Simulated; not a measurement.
# A vibronic line shape

A model of a colour centre with displaced harmonic modes; the modes are chosen for illustration and stand for no material. The left panel shows one vibration and how strongly an electronic transition excites it, the right one the spectrum that follows, at 4 K and 300 K. The transition without any vibration lies at 5.231 eV (dashed).

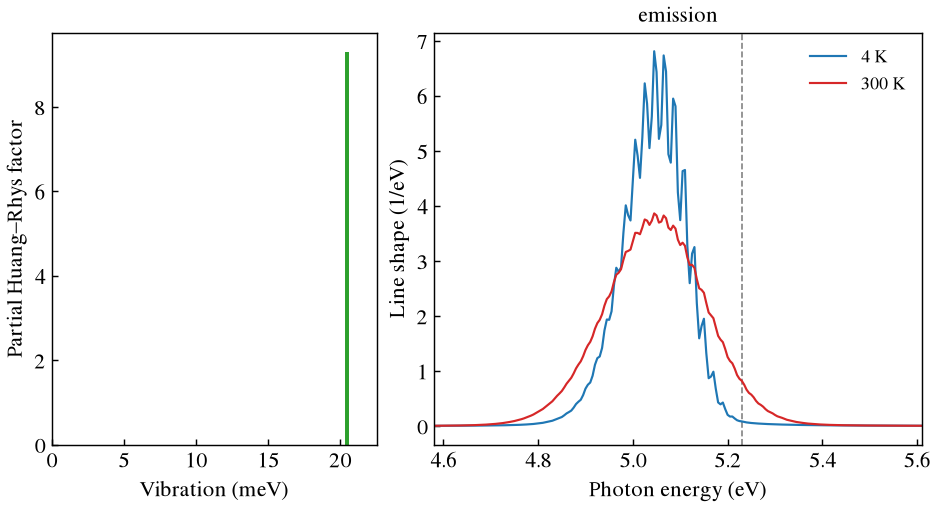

The Huang–Rhys factor is 9.30, the mean number of quanta that the transition leaves behind at low temperature, and the relaxation energy 0.19 eV. At absolute zero the zero-phonon line has a share exp(−9.30) = 9.1 × 10⁻⁵ of the line shape, before the factor of the photon energy that emission and absorption add, so the spectrum is all sideband. From 4 K to 300 K the emission's width at half height goes from 130 to 235 meV.

Values given without a source come from calculations.

The run (sum-sidebands (post-processing)) took 0.96 s on 1 thread of Arm Neoverse N1, shared host.
